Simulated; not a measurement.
# Current across vacuum gaps: Ta(100) / 4.75 Å vacuum / Ta(100) and others, part 2 of 2

The current across several gaps between the same faces, first Ta(100) / 4.75 Å vacuum / Ta(100).

unnamed code; plane-wave DFT, PBEsol, PAW files; density and current solved under bias between two reservoirs (Landauer), atoms on ideal sites; PAW set soft_1.

So far, I/V at the lowest positive bias, per cell (G₀): step 2 (gap of 4.75 Å) 0.214.

**3. The sweep at 6.5 Å, gap 6.5 A, plane to plane**

The gap changes to 6.5 Å.

The cell differs from the one that the last finished run ended in (c 64.986 → 66.736 Å).

input.yaml reads:

```yaml
crystal:
  lattice:
    - [3.30256, 0.0, 0.0]
    - [0.0, 3.30256, 0.0]
    - [0.0, 0.0, 66.73584]
  atoms:
    - { symbol: Ta, position: [0.0, 0.0, 0.1048911649] }
    - { symbol: Ta, position: [0.5, 0.5, 0.129634691] }
    - { symbol: Ta, position: [0.0, 0.0, 0.1543782172] }
    - { symbol: Ta, position: [0.5, 0.5, 0.1791217433] }
    - { symbol: Ta, position: [0.0, 0.0, 0.2038652694] }
    - { symbol: Ta, position: [0.5, 0.5, 0.2286087955] }
    - { symbol: Ta, position: [0.0, 0.0, 0.2533523216] }
    - { symbol: Ta, position: [0.5, 0.5, 0.2780958477] }
    - { symbol: Ta, position: [0.0, 0.0, 0.3028393739] }
    - { symbol: Ta, position: [0.5, 0.5, 0.3275829] }
    - { symbol: Ta, position: [0.0, 0.0, 0.3523264261] }
    - { symbol: Ta, position: [0.5, 0.5, 0.3770699522] }
    - { symbol: Ta, position: [0.0, 0.0, 0.4018134783] }
    - { symbol: Ta, position: [0.5, 0.5, 0.4265570045] }
    - { symbol: Ta, position: [0.0, 0.0, 0.4513005306] }
    - { symbol: Ta, position: [0.0, 0.0, 0.5486994694] }
    - { symbol: Ta, position: [0.5, 0.5, 0.5734429955] }
    - { symbol: Ta, position: [0.0, 0.0, 0.5981865217] }
    - { symbol: Ta, position: [0.5, 0.5, 0.6229300478] }
    - { symbol: Ta, position: [0.0, 0.0, 0.6476735739] }
    - { symbol: Ta, position: [0.5, 0.5, 0.6724171] }
    - { symbol: Ta, position: [0.0, 0.0, 0.6971606261] }
    - { symbol: Ta, position: [0.5, 0.5, 0.7219041523] }
    - { symbol: Ta, position: [0.0, 0.0, 0.7466476784] }
    - { symbol: Ta, position: [0.5, 0.5, 0.7713912045] }
    - { symbol: Ta, position: [0.0, 0.0, 0.7961347306] }
    - { symbol: Ta, position: [0.5, 0.5, 0.8208782567] }
    - { symbol: Ta, position: [0.0, 0.0, 0.8456217828] }
    - { symbol: Ta, position: [0.5, 0.5, 0.870365309] }
    - { symbol: Ta, position: [0.0, 0.0, 0.8951088351] }
kpoints:
  mp_grid: { grid: [6, 6, 1] }
hamiltonian:
  xc: pbesol
  pseudopotentials: { kind: paw, paw: { folder: soft_1 }, xc_functional: pbe }
scf:
  occupations: { method: fermi_dirac, width: 0.1 }
  max_iter: 80
output:
  current_voltage:
    leads: [[6, 8], [21, 23]]
    bias: [0.6]
    kmesh: [14, 14]
    de: 0.036
    electrode_ends: [14, 15]
  write_potential: true
  write_density: true
  volumetric_format: npy
```

Launch:

```console
> dft run input.yaml --threads 4 --pin off --max-ram 15360MiB --backend cpu --events-out ev --progress --plain --runs-dir out
```

Numbers of over 12 decimals in the logs are rounded to 6 here.

The program printed:

```text
[...]
Crystal: 30 atoms, lattice volume = 727.881 Å³
Basis set: ecut = 420 eV, 14375 PW (Γ)
Bands: 234, of which v1, the nominal top of the filled ones, is band 195 counted from 1 (194 counted from 0)
Symmetry: 16 space group operations
[...]
k-points: 10 of 36
[...]
k-point 2: bands = [... 191 lower, 12.7844, 12.8479, 12.8479, 12.9526, 12.9584, 13.0062, 13.0064, 13.0220, ... 35 higher]
  k-point 9: bands = [... 191 lower, 12.7207, 12.7217, 12.7217, 13.2338, 13.2338, 13.2351, 13.2351, 13.7472, ... 35 higher]
--- Current–voltage curve ---
[...]
electrodes : end at 30.12 and 36.62 Å
  density    : 357 bands, filled at a thermal energy of 1.000e-1 eV; current at 300 K
[...]
At 0 V the conductance is 3.3392e-6 S, 3.0616e13 S/m².
[key lines of the parts left out:]
SCF converged after 13 iterations
Free energy (F): -294214.185509 eV
Fermi energy:    12.744018 eV
```

The job ended after 15 min (4 threads of Arm Neoverse V1, shared host; peak memory 6.9 GiB).

Numbers from this step:

- free energy: -294214.1855 eV
- energy at zero smearing: -294213.5344 eV
- Fermi energy: 12.74 eV
- conductance at 0 V: 3.06e13 S/m²
- conductance at 0 V per cell: 0.04310 G₀
- current at 0.6 V: 1.36e-6 A
- voltage drop at 0.6 V: 0.5886 V
- I/V at the lowest positive bias, per cell: 0.02931 G₀

Cell area 10.907 Å². Current through one cell, I against bias:

| bias (V) | current through one cell, I (μA) |
| --- | --- |
| 0.000 | 0 |
| 0.600 | 1.36 |

I/V at 0.6 V is 0.02931 G0 per cell, against 0.2137 at 4.75 Å. The conductance at 0 V is 1.5 times that: the 0 V transmission averaged over ±0.3 eV is 0.037; the step from there to 0.029 is the change of the transmission under bias.

**4. The sweep at 3.25 Å, gap 3.25 A, plane to plane**

The electrodes are moved to 3.25 Å; the physical settings stay.

The cell differs from the one that the last finished run ended in (c 66.736 → 63.486 Å).

input.yaml reads:

```yaml
crystal:
  lattice:
    - [3.30256, 0.0, 0.0]
    - [0.0, 3.30256, 0.0]
    - [0.0, 0.0, 63.48584]
  atoms:
    - { symbol: Ta, position: [0.0, 0.0, 0.1102608078] }
    - { symbol: Ta, position: [0.5, 0.5, 0.1362710173] }
    - { symbol: Ta, position: [0.0, 0.0, 0.1622812268] }
    - { symbol: Ta, position: [0.5, 0.5, 0.1882914363] }
    - { symbol: Ta, position: [0.0, 0.0, 0.2143016458] }
    - { symbol: Ta, position: [0.5, 0.5, 0.2403118554] }
    - { symbol: Ta, position: [0.0, 0.0, 0.2663220649] }
    - { symbol: Ta, position: [0.5, 0.5, 0.2923322744] }
    - { symbol: Ta, position: [0.0, 0.0, 0.3183424839] }
    - { symbol: Ta, position: [0.5, 0.5, 0.3443526935] }
    - { symbol: Ta, position: [0.0, 0.0, 0.370362903] }
    - { symbol: Ta, position: [0.5, 0.5, 0.3963731125] }
    - { symbol: Ta, position: [0.0, 0.0, 0.422383322] }
    - { symbol: Ta, position: [0.5, 0.5, 0.4483935315] }
    - { symbol: Ta, position: [0.0, 0.0, 0.4744037411] }
    - { symbol: Ta, position: [0.0, 0.0, 0.5255962589] }
    - { symbol: Ta, position: [0.5, 0.5, 0.5516064685] }
    - { symbol: Ta, position: [0.0, 0.0, 0.577616678] }
    - { symbol: Ta, position: [0.5, 0.5, 0.6036268875] }
    - { symbol: Ta, position: [0.0, 0.0, 0.629637097] }
    - { symbol: Ta, position: [0.5, 0.5, 0.6556473065] }
    - { symbol: Ta, position: [0.0, 0.0, 0.6816575161] }
    - { symbol: Ta, position: [0.5, 0.5, 0.7076677256] }
    - { symbol: Ta, position: [0.0, 0.0, 0.7336779351] }
    - { symbol: Ta, position: [0.5, 0.5, 0.7596881446] }
    - { symbol: Ta, position: [0.0, 0.0, 0.7856983542] }
    - { symbol: Ta, position: [0.5, 0.5, 0.8117085637] }
    - { symbol: Ta, position: [0.0, 0.0, 0.8377187732] }
    - { symbol: Ta, position: [0.5, 0.5, 0.8637289827] }
    - { symbol: Ta, position: [0.0, 0.0, 0.8897391922] }
kpoints:
  mp_grid: { grid: [6, 6, 1] }
hamiltonian:
  xc: pbesol
  pseudopotentials: { kind: paw, paw: { folder: soft_1 }, xc_functional: pbe }
scf:
  occupations: { method: fermi_dirac, width: 0.1 }
  max_iter: 80
output:
  current_voltage:
    leads: [[6, 8], [21, 23]]
    bias: [0.6]
    kmesh: [14, 14]
    de: 0.036
    electrode_ends: [14, 15]
  write_potential: true
  write_density: true
  volumetric_format: npy
```

The program printed:

```text
[...]
Crystal: 30 atoms, lattice volume = 692.434 Å³
Basis set: ecut = 420 eV, 13669 PW (Γ)
Bands: 234, of which v1, the nominal top of the filled ones, is band 195 counted from 1 (194 counted from 0)
Symmetry: 16 space group operations
[...]
k-points: 10 of 36
[...]
k-point 2: bands = [... 191 lower, 13.6780, 13.6911, 13.7235, 13.7619, 13.8202, 13.8313, 13.8398, 13.8558, ... 35 higher]
  k-point 9: bands = [... 191 lower, 13.4950, 13.5895, 13.5895, 13.9982, 13.9982, 14.1017, 14.1017, 14.5026, ... 35 higher]
--- Current–voltage curve ---
[...]
electrodes : end at 30.12 and 33.37 Å
  density    : 354 bands, filled at a thermal energy of 1.000e-1 eV; current at 300 K
[...]
At 0 V the conductance is 6.1967e-5 S, 5.6814e14 S/m².
[key lines of the parts left out:]
SCF converged after 13 iterations
Free energy (F): -294215.319749 eV
Fermi energy:    13.568007 eV
```

Elapsed: 14 min, on 4 threads; peak memory 6.6 GiB.

This step gave:

| Item | Value |
| --- | --- |
| free energy | -294215.3197 eV |
| energy at zero smearing | -294214.6398 eV |
| Fermi energy | 13.57 eV |
| conductance at 0 V | 5.68e14 S/m² |
| conductance at 0 V per cell | 0.7998 G₀ |
| current at 0.6 V | 2.50e-5 A |
| voltage drop at 0.6 V | 0.4719 V |
| I/V at the lowest positive bias, per cell | 0.5387 G₀ |

Cell area 10.907 Å². Current through one cell, I against bias:

| bias (V) | current through one cell, I (μA) |
| --- | --- |
| 0.000 | 0 |
| 0.600 | 25.0 |

I/V at 0.6 V is 0.5387 G0 per cell, against 0.02931 at 6.5 Å. The conductance at 0 V is 1.5 times that: the 0 V transmission averaged over ±0.3 eV is 0.77; the step from there to 0.54 is the change of the transmission under bias.

By hand for the two widest gaps: β = ln(0.214/0.0293) / (6.5 − 4.75) Å = 1.14 Å⁻¹, and ħ²β²/8m = 0.9525 eV Å² × β² = 1.23 eV.

**5. Cost and result by level**

Times are for 4 threads of Arm Neoverse V1, shared host. The series side by side:

| no. | gap (A, plane to plane) | I/V at the lowest positive bias, per cell (G₀) | current at 0.6 V (A) | time | memory (GiB) |
| --- | --- | --- | --- | --- | --- |
| 1 | 3.25 | 0.5387 | 2.50e-5 | 14 min | 6.6 |
| 2 | 4.75 | 0.2137 | 9.93e-6 | 15 min | 7.2 |
| 3 | 6.5 | 0.02931 | 1.36e-6 | 15 min | 6.9 |

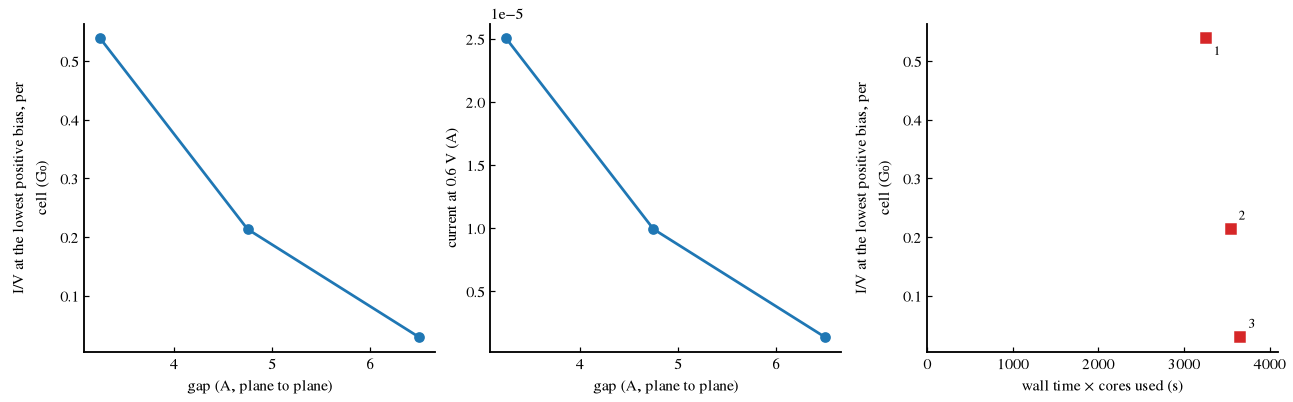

The series as plots; the last panel sets the first result against cost, with the runs numbered as in the table.

The runs together. Table of transmission per spin at 0 V, zone mean by energy, zero at the Fermi level:

| energy (eV) | 3.25 | 4.75 | 6.5 |
| --- | --- | --- | --- |
| -0.288 | 0.826 | 0.187 | 0.0289 |
| -0.252 | 0.837 | 0.186 | 0.0268 |
| -0.216 | 0.838 | 0.197 | 0.0260 |
| -0.180 | 0.832 | 0.200 | 0.0262 |
| -0.144 | 0.829 | 0.235 | 0.0294 |
| -0.108 | 0.831 | 0.246 | 0.0306 |
| -0.072 | 0.834 | 0.267 | 0.0403 |
| -0.036 | 0.811 | 0.279 | 0.0465 |
| 0.000 | 0.793 | 0.288 | 0.0456 |
| 0.036 | 0.788 | 0.278 | 0.0388 |
| 0.072 | 0.779 | 0.304 | 0.0377 |
| 0.108 | 0.716 | 0.312 | 0.0359 |
| 0.144 | 0.698 | 0.326 | 0.0354 |
| 0.180 | 0.696 | 0.378 | 0.0481 |
| 0.216 | 0.675 | 0.429 | 0.0381 |
| 0.252 | 0.689 | 0.381 | 0.0425 |
| 0.288 | 0.650 | 0.399 | 0.0474 |

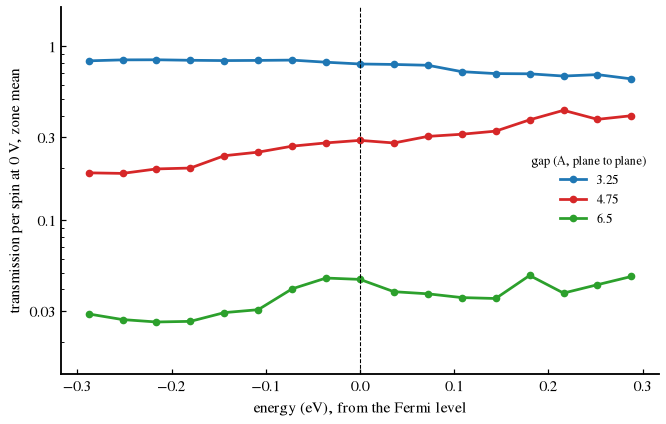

Transmission per spin at 0 V, zone mean, plotted against energy.

**6. What came out**

| Quantity | Value |
| --- | --- |
| I/V at 0.6 V, gap 3.25 Å | 0.5387 G0 per cell |
| I/V at 0.6 V, gap 4.75 Å | 0.2137 G0 per cell |
| I/V at 0.6 V, gap 6.5 Å | 0.02931 G0 per cell |
| decay constant β over all gaps | 0.902 Å⁻¹ |
| decay constant β between the two widest gaps | 1.14 Å⁻¹ |
| apparent barrier ħ²β²/8m from the widest gaps | 1.23 eV |

**Reading.** Between the two widest gaps the current (at 0.6 V) falls by a factor of 3.1 per ångström (β = 1.1 Å⁻¹), an apparent barrier of 1.2 eV. The gaps are counted from plane to plane of nuclei. Over all gaps β is 0.90 Å⁻¹, lower, since the current saturates towards contact (0.54 G0 per cell at 3.25 Å). That is far under a work function; overlap of the surface potentials can't be assumed to explain it, and resonant states of the two faces may carry the current. The conductance at 0 V is 1.5 times I/V at 3.25 Å, 1.3 times I/V at 4.75 Å and 1.5 times I/V at 6.5 Å. At 6.5 Å the 0 V transmission averaged over ±0.3 eV is 0.037; the step from there to 0.029 is the change of the transmission under bias. The decay is taken from the current. At 0.6 V the share of the bias that falls between the cuts in the two leads rises from 79 % at 3.25 Å to 98.1 % at 6.5 Å. On every other k-point the current at 4.75 Å differs by up to 16 % (at 0.6 V), so the mesh isn't converged. Spin-orbit coupling is left out, which matters for Ta.

[Logs are printed without paths, hosts, clocks, repeated set-up lines and the standing remarks that a program may print on its own settings, such as how far it seeks lower states.]

[Hosts, paths, dates, database ids (printed as entryN), source tags and the programs' standing remarks are cut or masked in the printed files.]
